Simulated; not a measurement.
# Be2Ge: one candidate structure, part 2 of 3

Aim: relax Be2Ge from this start, marcasite type (Pnnm, No. 58), and see where it ends.

DFT PBE, scalar-relativistic, plane waves, PAW.

### 3 A loose first relaxation

The input, input.yaml:

```yaml
crystal:
  lattice:
    - [4.0127240793, 0.0, 0.0]
    - [0.0, 4.8974987717, 0.0]
    - [0.0, 0.0, 3.0573479778]
  atoms:
    - { symbol: Be, position: [0.2004, 0.3787, 0.0] }
    - { symbol: Be, position: [0.7996, 0.6213, 0.0] }
    - { symbol: Be, position: [0.7004, 0.1213, 0.5] }
    - { symbol: Be, position: [0.2996, 0.8787, 0.5] }
    - { symbol: Ge, position: [0.0, 0.0, 0.0] }
    - { symbol: Ge, position: [0.5, 0.5, 0.5] }
basis:
  ecutwfc: 420
kpoints:
  mp_grid: { grid: [4, 4, 6] }
hamiltonian:
  xc: pbe
scf:
  occupations: { method: gaussian, width: 0.1 }
  lower_state_search: "off"
output:
  forces: true
  stress: true
  eigenvalues: true
relax:
  adjacent_minimum: "off"
  f_tol: 0.04
  max_steps: 70
  cell: { stress_tol: 0.4 }
```

Run with:

```console
> dft run input.yaml --threads 1 --pin off --max-ram 2560MiB --backend cpu --events-out ev --progress --plain --runs-dir out
```

What it wrote:

```text
Warning: RAYON_NUM_THREADS=1 ignored (pool sized by the plan → 1); use --threads N
Engine: dft, aarch64-unknown-linux-gnu
Pseudopotentials: kind: paw
Pseudopotential: Be, paw, valence charge 2, recommended cutoff 420 eV (normal), Be.paw
Pseudopotential: Ge, paw, valence charge 14, recommended cutoff 420 eV (normal), Ge.paw
Functional definition: PBE
  parameter kappa = 0.804
  parameter beta = 0.06672455060314922
  exchange = pbe_x(kappa = kappa, mu = beta*pi^2/3)
  correlation = pbe_c(beta = beta)
Crystal: 6 atoms, lattice volume = 60.084 Å³
Basis set: ecut = 420 eV, 1187 PW (Γ), exchange–correlation on 54×72×48 points (8 copies of the dense FFT grid, shifted against one another)
Bands: 24, of which v1, the nominal top of the filled ones, is band 18 counted from 1 (17 counted from 0)
Symmetry: 8 space group operations
Space group: Pnnm (ITA 58), of the structure as read, at distance tolerance 3.9e-5 Å
k-points: 36 of 96
Non-local potential: Be, projectors of the file, l = 0: 2, l = 1: 2, l = 2: 1
Non-local potential: Ge, projectors of the file, l = 0: 2, l = 1: 2, l = 2: 3, l = 3: 1
PAW form: soft (Blöchl's): semilocal exchange-correlation on the pseudo side does not see the compensation charge
PAW one-centre angular grid: Be, 110 points (default); XC on 64 Gauss nodes
PAW one-centre angular grid: Ge, 590 points (default); XC on 64 Gauss nodes
Initial density: superposition of atomic densities (neutral atoms: chi_scale 0, normalization atom), corrected by the library's trained network
Initial wavefunctions: pseudopotential atomic-orbital guess
Functional: x = pbe(κ = 0.804, μ = 0.2195149727645171), c = pbe(β = 0.06672455060314922)
SCF iter   1: F=—  HF=-8953.110120 eV  |F-HF|=—  |Δ(HF+E_count)|=         —  Δρ=7.13e-3  dr2=4.72e-2  ethr=1.77e-3  ⟨swp⟩=9.2  Hψ=4666  notcnv=0
preconditioner: auto → none  [insulator: Δε(μ)=0.135 eV  Ē_g=19.487 eV  σ=0.100 eV  W_gap=0.51  n_scr=14 (ndim 8)  ℏωp=28.7 eV  f_vac=0.000  D(μ)=0.67/eV (n_scr^D=2)  ε∞_Penn≈3.2]
SCF iter   2: F=—  HF=-8953.097843 eV  |F-HF|=—  |Δ(HF+E_count)|=   1.23e-2  Δρ=1.73e-3  dr2=1.16e-3  ethr=1.31e-4  ⟨swp⟩=2.1  Hψ=1477  notcnv=0  defer=51
SCF iter   3: F=—  HF=-8953.097691 eV  |F-HF|=—  |Δ(HF+E_count)|=   1.53e-4  Δρ=9.86e-4  dr2=2.94e-4  ethr=3.23e-6  ⟨swp⟩=2.0  Hψ=1445  notcnv=0  defer=51
SCF iter   4: F=—  HF=-8953.097736 eV  |F-HF|=—  |Δ(HF+E_count)|=   4.52e-5  Δρ=2.81e-4  dr2=2.50e-5  ethr=8.16e-7  ⟨swp⟩=2.0  Hψ=1455  notcnv=0  defer=51
SCF iter   5: F=—  HF=-8953.097737 eV  |F-HF|=—  |Δ(HF+E_count)|=   6.50e-7  Δρ=2.08e-5  dr2=1.15e-7  ethr=6.95e-8  ⟨swp⟩=2.7  Hψ=1512  notcnv=0  defer=51
SCF iter   6: F=-8953.097737 eV  HF=-8953.097737 eV  |F-HF|=6.09e-10  |Δ(HF+E_count)|=   5.53e-8  Δρ=3.79e-6  dr2=3.05e-9  ethr=2.78e-10  ⟨swp⟩=7.1  Hψ=3460  notcnv=0
SCF 1 converged in 6 iterations: F = -8953.097737 eV  dr2 = 3.05e-9
relax step   1: F+E_penalty+E_count = -8953.09773685 eV  Δ(F+E_penalty+E_count) = +0.000e0 eV  max|allowed force component| = 3.128e-1 eV/Å  Δτ_max = 0.0000 Å  P = +55.905 GPa  Ω = 60.084 Å³  (6 SCF iters, dr2 threshold 1.00e-7 eV, accepted)
Crystal: 6 atoms, lattice volume = 67.302 Å³
Basis set: ecut = 420 eV, 1299 PW (Γ), exchange–correlation on 54×72×48 points (8 copies of the dense FFT grid, shifted against one another)
Initial density: handed on by an earlier stage of this run
Initial wavefunctions: those handed on with the density
iter 1 solved again at ethr=1.09e-4 eV; its pass at ethr=3.10e-3 eV (dr2=3.91e-2 eV) is discarded
SCF iter   1: F=—  HF=-8955.116171 eV  |F-HF|=—  |Δ(HF+E_count)|=         —  Δρ=7.02e-3  dr2=4.00e-2  ethr=1.09e-4  ⟨swp⟩=1.0  Hψ=4598  notcnv=0
preconditioner: auto → none  [insulator: Δε(μ)=0.128 eV  Ē_g=19.083 eV  σ=0.100 eV  W_gap=0.59  n_scr=14 (ndim 8)  ℏωp=27.2 eV  f_vac=0.000  D(μ)=0.93/eV (n_scr^D=4)  ε∞_Penn≈3.0]
SCF iter   2: F=—  HF=-8955.105042 eV  |F-HF|=—  |Δ(HF+E_count)|=   1.11e-2  Δρ=2.55e-3  dr2=4.08e-3  ethr=1.09e-4  ⟨swp⟩=2.2  Hψ=1422  notcnv=0
SCF iter   3: F=—  HF=-8955.104456 eV  |F-HF|=—  |Δ(HF+E_count)|=   5.86e-4  Δρ=1.18e-3  dr2=7.27e-4  ethr=1.13e-5  ⟨swp⟩=2.4  Hψ=1397  notcnv=0
SCF iter   4: F=—  HF=-8955.104425 eV  |F-HF|=—  |Δ(HF+E_count)|=   3.01e-5  Δρ=2.19e-4  dr2=1.88e-5  ethr=2.02e-6  ⟨swp⟩=2.0  Hψ=1489  notcnv=0
SCF iter   5: F=—  HF=-8955.104391 eV  |F-HF|=—  |Δ(HF+E_count)|=   3.39e-5  Δρ=4.81e-5  dr2=6.88e-7  ethr=5.23e-8  ⟨swp⟩=2.0  Hψ=1478  notcnv=0
SCF iter   6: F=-8955.104392 eV  HF=-8955.104392 eV  |F-HF|=1.44e-8  |Δ(HF+E_count)|=   7.30e-7  Δρ=9.69e-6  dr2=2.33e-8  ethr=1.67e-9  ⟨swp⟩=5.0  Hψ=3379  notcnv=0
SCF 2 converged in 6 iterations: F = -8955.104392 eV  dr2 = 2.33e-8
relax step   2: F+E_penalty+E_count = -8955.10439224 eV  Δ(F+E_penalty+E_count) = -2.007e0 eV  max|allowed force component| = 2.717e-1 eV/Å  Δτ_max = 0.0256 Å  P = +31.771 GPa  Ω = 67.302 Å³  energy of the carried Pulay correction = -1.843e-3 eV  (6 SCF iters, dr2 threshold 6.00e-7 eV, accepted)
Crystal: 6 atoms, lattice volume = 74.747 Å³
Basis set: ecut = 420 eV, 1465 PW (Γ), exchange–correlation on 54×72×48 points (8 copies of the dense FFT grid, shifted against one another)
iter 1 solved again at ethr=9.20e-5 eV; its pass at ethr=3.10e-3 eV (dr2=3.31e-2 eV) is discarded
SCF iter   1: F=—  HF=-8956.271712 eV  |F-HF|=—  |Δ(HF+E_count)|=         —  Δρ=5.83e-3  dr2=3.41e-2  ethr=9.20e-5  ⟨swp⟩=1.0  Hψ=4597  notcnv=0
preconditioner: auto → Kerker (q_TF=auto, 2.416 Å⁻¹)  [metal: Δε(μ)=0.084 eV  Ē_g=18.689 eV  σ=0.100 eV  W_gap=0.44  n_scr=20 (ndim 8)  ℏωp=25.8 eV  f_vac=0.000  D(μ)=1.36/eV (n_scr^D=4)]
SCF iter   2: F=—  HF=-8956.264624 eV  |F-HF|=—  |Δ(HF+E_count)|=   7.09e-3  Δρ=3.50e-3  dr2=1.20e-2  ethr=9.20e-5  ⟨swp⟩=1.1  Hψ=880  notcnv=0
SCF iter   3: F=—  HF=-8956.262655 eV  |F-HF|=—  |Δ(HF+E_count)|=   1.97e-3  Δρ=1.24e-3  dr2=9.22e-4  ethr=3.32e-5  ⟨swp⟩=2.0  Hψ=1504  notcnv=0
SCF iter   4: F=—  HF=-8956.262005 eV  |F-HF|=—  |Δ(HF+E_count)|=   6.50e-4  Δρ=5.04e-4  dr2=3.05e-4  ethr=2.56e-6  ⟨swp⟩=2.1  Hψ=1489  notcnv=0
SCF iter   5: F=—  HF=-8956.261935 eV  |F-HF|=—  |Δ(HF+E_count)|=   7.01e-5  Δρ=1.87e-4  dr2=1.64e-5  ethr=8.47e-7  ⟨swp⟩=3.0  Hψ=1574  notcnv=0
SCF iter   6: F=-8956.261923 eV  HF=-8956.261923 eV  |F-HF|=8.17e-8  |Δ(HF+E_count)|=   1.25e-5  Δρ=2.48e-5  dr2=3.95e-7  ethr=1.67e-9  ⟨swp⟩=4.0  Hψ=4510  notcnv=0
SCF 3 converged in 6 iterations: F = -8956.261923 eV  dr2 = 3.95e-7
relax step   3: F+E_penalty+E_count = -8956.26192259 eV  Δ(F+E_penalty+E_count) = -1.158e0 eV  max|allowed force component| = 3.149e-1 eV/Å  Δτ_max = 0.0332 Å  P = +15.652 GPa  Ω = 74.747 Å³  energy of the carried Pulay correction = -3.538e-3 eV  (6 SCF iters, dr2 threshold 6.00e-7 eV, accepted)
[... from here on, the SCF cycles and remarks between the steps are left out ...]
relax step   4: F+E_penalty+E_count = -8956.81229970 eV  Δ(F+E_penalty+E_count) = -5.504e-1 eV  max|allowed force component| = 3.568e-1 eV/Å  Δτ_max = 0.0462 Å  P = +5.814 GPa  Ω = 81.154 Å³  energy of the carried Pulay correction = -4.856e-3 eV  (6 SCF iters, dr2 threshold 6.00e-7 eV, accepted)
relax step   5: F+E_penalty+E_count = -8957.16324684 eV  Δ(F+E_penalty+E_count) = -3.509e-1 eV  max|allowed force component| = 2.945e-1 eV/Å  Δτ_max = 0.0672 Å  P = +1.561 GPa  Ω = 83.552 Å³  energy of the carried Pulay correction = -5.320e-3 eV  (6 SCF iters, dr2 threshold 6.00e-7 eV, accepted)
relax step   6: F+E_penalty+E_count = -8957.50962074 eV  Δ(F+E_penalty+E_count) = -3.464e-1 eV  max|allowed force component| = 3.713e-1 eV/Å  Δτ_max = 0.0815 Å  P = -1.741 GPa  Ω = 84.341 Å³  energy of the carried Pulay correction = -5.469e-3 eV  (6 SCF iters, dr2 threshold 6.00e-7 eV, accepted)
relax step   7: F+E_penalty+E_count = -8957.81227357 eV  Δ(F+E_penalty+E_count) = -3.027e-1 eV  max|allowed force component| = 4.628e-1 eV/Å  Δτ_max = 0.0793 Å  P = -5.743 GPa  Ω = 84.972 Å³  energy of the carried Pulay correction = -5.588e-3 eV  (6 SCF iters, dr2 threshold 6.00e-7 eV, accepted)
relax step   8: F+E_penalty+E_count = -8958.22718892 eV  Δ(F+E_penalty+E_count) = -4.149e-1 eV  max|allowed force component| = 6.253e-1 eV/Å  Δτ_max = 0.0826 Å  P = -5.526 GPa  Ω = 82.381 Å³  energy of the carried Pulay correction = -5.095e-3 eV  (6 SCF iters, dr2 threshold 6.00e-7 eV, accepted)
relax step   9: F+E_penalty+E_count = -8958.67725357 eV  Δ(F+E_penalty+E_count) = -4.501e-1 eV  max|allowed force component| = 7.095e-1 eV/Å  Δτ_max = 0.1156 Å  P = -2.921 GPa  Ω = 78.135 Å³  energy of the carried Pulay correction = -4.250e-3 eV  (7 SCF iters, dr2 threshold 6.00e-7 eV, accepted)
relax step  10: F+E_penalty+E_count = -8959.06174169 eV  Δ(F+E_penalty+E_count) = -3.845e-1 eV  max|allowed force component| = 1.928e-1 eV/Å  Δτ_max = 0.2000 Å  P = -0.816 GPa  Ω = 75.303 Å³  energy of the carried Pulay correction = -3.657e-3 eV  (7 SCF iters, dr2 threshold 6.00e-7 eV, accepted)
relax step  11: F+E_penalty+E_count = -8959.10511816 eV  Δ(F+E_penalty+E_count) = -4.338e-2 eV  max|allowed force component| = 2.489e-2 eV/Å  Δτ_max = 0.0622 Å  P = -0.045 GPa  Ω = 74.401 Å³  energy of the carried Pulay correction = -3.463e-3 eV  (6 SCF iters, dr2 threshold 6.00e-7 eV, accepted)
relax step  12: F+E_penalty+E_count = -8959.10626714 eV  Δ(F+E_penalty+E_count) = -1.149e-3 eV  max|allowed force component| = 3.581e-3 eV/Å  Δτ_max = 0.0011 Å  P = -0.212 GPa  Ω = 74.331 Å³  energy of the carried Pulay correction = -3.448e-3 eV  (5 SCF iters, dr2 threshold 6.00e-7 eV, accepted)
relax step  13: F+E_penalty+E_count = -8959.10691717 eV  Δ(F+E_penalty+E_count) = -6.500e-4 eV  max|allowed force component| = 4.101e-3 eV/Å  Δτ_max = 0.0006 Å  P = +0.083 GPa  Ω = 74.199 Å³  energy of the carried Pulay correction = -3.420e-3 eV  (4 SCF iters, dr2 threshold 6.00e-7 eV, accepted)
relax step  14: F+E_penalty+E_count = -8959.36207204 eV  Δ(F+E_penalty+E_count) = -2.552e-1 eV  max|allowed force component| = 4.577e-3 eV/Å  Δτ_max = 0.0000 Å  P = +4.371 GPa  Ω = 74.199 Å³  stress off target by 7.13e0 GPa  SCF on the basis re-selected at this cell (its energy is not comparable with the rows above)  (7 SCF iters)
relax step  15: F+E_penalty+E_count = -8959.44069551 eV  Δ(F+E_penalty+E_count) = -7.862e-2 eV  max|allowed force component| = 5.143e-2 eV/Å  Δτ_max = 0.0157 Å  P = +1.666 GPa  Ω = 76.185 Å³  energy of the carried Pulay correction = -4.272e-4 eV  (5 SCF iters, dr2 threshold 6.00e-7 eV, accepted)
relax step  16: F+E_penalty+E_count = -8959.45391718 eV  Δ(F+E_penalty+E_count) = -1.322e-2 eV  max|allowed force component| = 1.155e-2 eV/Å  Δτ_max = 0.0020 Å  P = +0.088 GPa  Ω = 77.436 Å³  energy of the carried Pulay correction = -7.629e-4 eV  (5 SCF iters, dr2 threshold 6.00e-7 eV, accepted)
Basis set: ecut = 420 eV, 1501 PW (Γ), exchange–correlation on 72×54×54 points (8 copies of the dense FFT grid, shifted against one another)
iter 1 solved again at ethr=1.54e-6 eV; its pass at ethr=3.10e-3 eV (dr2=5.55e-4 eV) is discarded
SCF iter   1: F=—  HF=-8959.445976 eV  |F-HF|=—  |Δ(HF+E_count)|=         —  Δρ=1.25e-3  dr2=2.77e-5  ethr=1.54e-6  ⟨swp⟩=2.2  Hψ=5831  notcnv=0
preconditioner: auto → Resta (q_TF=auto, 2.401 Å⁻¹)  ε∞=2.8  [insulator: Δε(μ)=0.227 eV  Ē_g=19.050 eV  σ=0.100 eV  W_gap=0.58  n_scr=20 (ndim 8)  ℏωp=25.3 eV  f_vac=0.000  D(μ)=0.63/eV (n_scr^D=2)  ε∞_Penn≈2.8]
SCF iter   2: F=—  HF=-8959.452353 eV  |F-HF|=—  |Δ(HF+E_count)|=   6.38e-3  Δρ=6.29e-4  dr2=6.66e-6  ethr=7.69e-8  ⟨swp⟩=2.0  Hψ=1135  notcnv=0
SCF iter   3: F=—  HF=-8959.454740 eV  |F-HF|=—  |Δ(HF+E_count)|=   2.39e-3  Δρ=4.65e-5  dr2=1.90e-7  ethr=1.85e-8  ⟨swp⟩=2.0  Hψ=1096  notcnv=0
SCF iter   4: F=—  HF=-8959.454751 eV  |F-HF|=—  |Δ(HF+E_count)|=   1.17e-5  Δρ=6.60e-6  dr2=3.84e-8  ethr=5.29e-10  ⟨swp⟩=2.0  Hψ=1478  notcnv=0
SCF iter   5: F=—  HF=-8959.454751 eV  |F-HF|=—  |Δ(HF+E_count)|=   1.56e-8  Δρ=2.62e-6  dr2=8.38e-9  ethr=1.07e-10  ⟨swp⟩=2.0  Hψ=1509  notcnv=0
SCF iter   6: F=-8959.454751 eV  HF=-8959.454751 eV  |F-HF|=1.73e-10  |Δ(HF+E_count)|=   8.78e-9  Δρ=4.19e-7  dr2=2.17e-10  ethr=1.07e-11  ⟨swp⟩=4.1  Hψ=2610  notcnv=0
SCF 17 converged in 6 iterations: F = -8959.454751 eV  dr2 = 2.17e-10
relax step  17: F+E_penalty+E_count = -8959.45475128 eV  Δ(F+E_penalty+E_count) = -8.341e-4 eV  max|allowed force component| = 1.179e-2 eV/Å  Δτ_max = 0.0000 Å  P = +0.085 GPa  Ω = 77.436 Å³  stress off target by 3.52e-1 GPa  SCF on the basis re-selected at this cell (its energy is not comparable with the rows above)  (6 SCF iters)
basis re-selected at this cell: Δ(F+E_penalty+E_count) = -8.341e-4 eV, ΔP = -0.003 GPa vs the last step (what re-selecting the basis moved, of the pressure what is left beyond the Pulay correction that the steps carried, after the strain that the cell walked since its last selection, with what the two solves' SCF thresholds leave and, on support functions, any second-order correction that the steps lacked; it is no measure of the basis error at this ecutwfc). The dense FFT grid was sized anew with the basis: this SCF ran on 36×27×27 points, the steps before it on 36×27×25, so part of this shift can come from that change (see relax.cell in the input reference). This SCF's stress stands 3.52e-1 GPa from its target on what of the cell is left free (relax.cell.stress_tol is 4.00e-1 GPa) and its largest allowed force component is 1.18e-2 eV/Å (relax.f_tol is 4.00e-2 eV/Å): within both
SCF converged after 6 iterations
Free energy (F): -8959.454751 eV
Harris-Foulkes:  -8959.454751 eV  (|F-HF|=1.73e-10)
Internal energy: -8959.451618 eV  (E = F + TS)
E sigma→0 (E₀):  -8959.453184 eV
Entropy (-TS):   -0.003134 eV (-0.522 meV/atom)
Fermi energy:    8.860764 eV
--- Per-component energies (eV) ---
  E_band       = -262.827892
  E_kinetic    = 301.645670
  E_local      = -5099.729516  (includes V_loc(G=0)·N_el)
  E_nonlocal   = 856.955959
  E_hartree    = 2262.690866
  E_xc         = -228.663353
  E_vxc        = -210.728531  (∫ρ·V_xc dr)
  E_paw        = -4280.049990  (= ΣΔE_a)
  E_vpaw       = -636.354180  (= ΣTr[D̂ρ^β])
  E_aug_tail   = 0.000554  (compensation charges beyond the density's cutoff)
  E_ewald      = -2772.301808
  E_smearing   = -0.003134  (= −TS)
  E_closure    = -0.000000  (closes the sum)
  Σ components = -8959.454751   (vs F -8959.454751, Δ=0.00e0)
--- Forces (eV/Å), atoms counted from 1 ---
  atom   1  Be    -0.01178680     0.00000776    -0.00000000
  atom   2  Be     0.01178680    -0.00000776     0.00000000
  atom   3  Be    -0.01178680    -0.00000776    -0.00000000
  atom   4  Be     0.01178680     0.00000776     0.00000000
  atom   5  Ge    -0.00000000     0.00000000     0.00000000
  atom   6  Ge    -0.00000000     0.00000000     0.00000000
  max |Σ_I F_I| component: 3.16e-29 eV/Å
--- Stress (GPa, compression-positive) ---
        0.143486      -0.000000      -0.000000
       -0.000000      -0.240303      -0.000000
       -0.000000      -0.000000       0.351844
  P = ⅓ Tr σ = 0.0850 GPa (0.850 kbar)
--- Band table (eV; the first three rows and the last of 36) ---
  k-point 0: bands = ["-15.7874", "-15.7836", "-15.7788", "-15.7755", "-15.7577", "-15.7562", "-15.7390", "-15.7375", "-15.7314", "-15.7286", "-3.7127", "-0.5873", "2.5121", "4.5140", "4.9787", "8.4385", "9.1847", "9.2933", "9.5258", "9.6053", "9.6588", "9.7102", "10.0198", "13.4485"]
  k-point 1: bands = ["-15.7847", "-15.7813", "-15.7773", "-15.7748", "-15.7590", "-15.7581", "-15.7394", "-15.7355", "-15.7329", "-15.7279", "-3.4769", "-0.5357", "2.7317", "3.8175", "4.7766", "7.3502", "7.8280", "8.6223", "9.0322", "9.8690", "10.6071", "11.0709", "11.6815", "13.8838"]
  k-point 2: bands = ["-15.7795", "-15.7775", "-15.7731", "-15.7725", "-15.7628", "-15.7626", "-15.7399", "-15.7362", "-15.7308", "-15.7265", "-2.7890", "-0.7772", "2.8186", "3.3891", "5.0956", "5.5426", "5.9776", "8.0756", "9.1515", "10.6394", "10.6567", "13.0413", "13.5405", "13.7056"]
  k-point 35: bands = ["-15.7687", "-15.7687", "-15.7678", "-15.7678", "-15.7664", "-15.7664", "-15.7422", "-15.7422", "-15.7255", "-15.7255", "-0.5667", "-0.5667", "3.1706", "3.1706", "3.2175", "3.2175", "3.8767", "3.8767", "12.5030", "12.5030", "12.9001", "12.9001", "13.7658", "13.7658"]
--- Relaxed structure (15 steps of the walk, 15 accepted, 2 SCFs on fresh bases) ---
  F+E_penalty+E_count = -8959.45475128 eV   max|allowed force component| = 1.179e-2 eV/Å   (the final SCF, on the basis selected at the relaxed cell)
  cell:  # Å, volume = 77.4358 Å³
    - [5.264867673605566, 4.044959177098283e-33, 3.551945815783144e-33]
    - [4.936841459797373e-33, 3.8997468605708248, 6.020538365606552e-34]
    - [1.5062462916865385e-34, 3.7584247909806395e-34, 3.771534051582953]
  atoms:
    - { symbol: Be, position: [0.24501214853640094, 0.49999947555506785, 1.8176088601213078e-34] }
    - { symbol: Be, position: [0.7549878514635991, 0.5000005244449321, -2.017149980843635e-33] }
    - { symbol: Be, position: [0.7450121485364009, 5.244449320917002e-7, 0.49999999999999994] }
    - { symbol: Be, position: [0.25498785146359904, 0.999999475555068, 0.49999999999999994] }
    - { symbol: Ge, position: [4.368088803381342e-19, -1.1806866843954692e-19, 6.590503323503079e-34] }
    - { symbol: Ge, position: [0.5, 0.5, 0.49999999999999994] }
```

Run time: 76 s. Hardware: 1 thread of Arm Neoverse V1, shared host; peak memory 0.36 GiB.

Relaxation path:

```
step  energy from step 1 (eV/cell)  largest force component (eV/Å)  pressure (GPa)  volume (Å³)
   1                        0.0000                          0.3128           55.90        60.08
   2                       -2.0067                          0.2717           31.77        67.30
   3                       -3.1642                          0.3149           15.65        74.75
   4                       -3.7146                          0.3568            5.81        81.15
   5                       -4.0655                          0.2945            1.56        83.55
   6                       -4.4119                          0.3713           -1.74        84.34
   7                       -4.7145                          0.4628           -5.74        84.97
   8                       -5.1295                          0.6253           -5.53        82.38
   9                       -5.5795                          0.7095           -2.92        78.14
  10                       -5.9640                          0.1928           -0.82        75.30
  11                       -6.0074                          0.0249           -0.05        74.40
  12                       -6.0085                          0.0036           -0.21        74.33
  13                       -6.0092                          0.0041            0.08        74.20
  14                       -6.2643                          0.0046            4.37        74.20
  15                       -6.3430                          0.0514            1.67        76.19
  16                       -6.3562                          0.0116            0.09        77.44
  17                       -6.3570                          0.0118            0.09        77.44
```

Step 1 is the start. Steps 14, 17 each repeat the geometry before them on a plane-wave basis chosen anew, so the energy can jump there without any move.

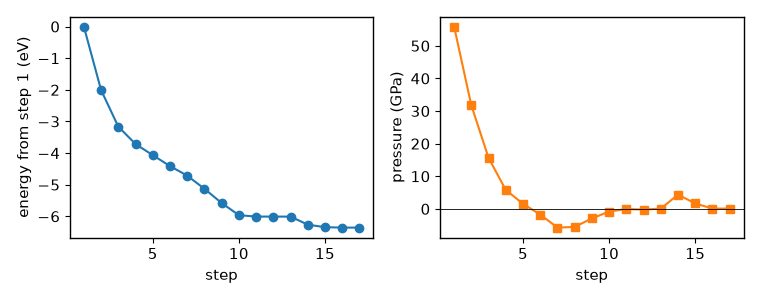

Energy and pressure along the relaxation.

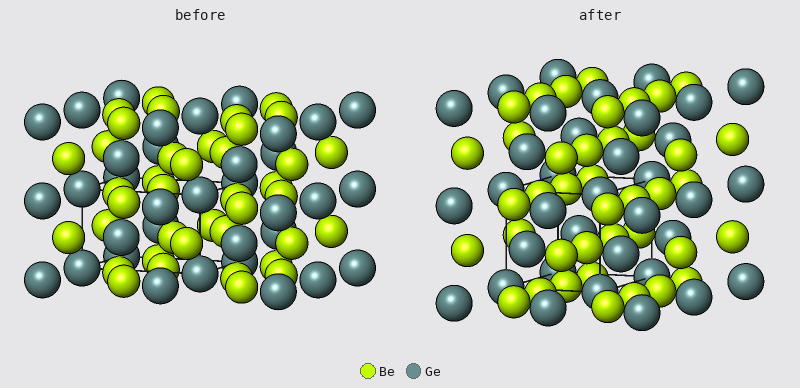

The structure before (left) and after (right) the relaxation, drawn at the same scale.

|  | before | after | change |
| --- | --- | --- | --- |
| a (Å) | 4.013 | 5.265 | +31.2 % |
| b (Å) | 4.897 | 3.900 | -20.4 % |
| c (Å) | 3.057 | 3.772 | +23.4 % |
| volume (Å³/atom) | 10.01 | 12.91 | +28.9 % |
| shortest distance (Å) | 2.000 | 2.315 | +15.8 % |
| space group (0.01 Å) | Pnnm | Immm | changed |

(Part 2 of 3 ends here.)
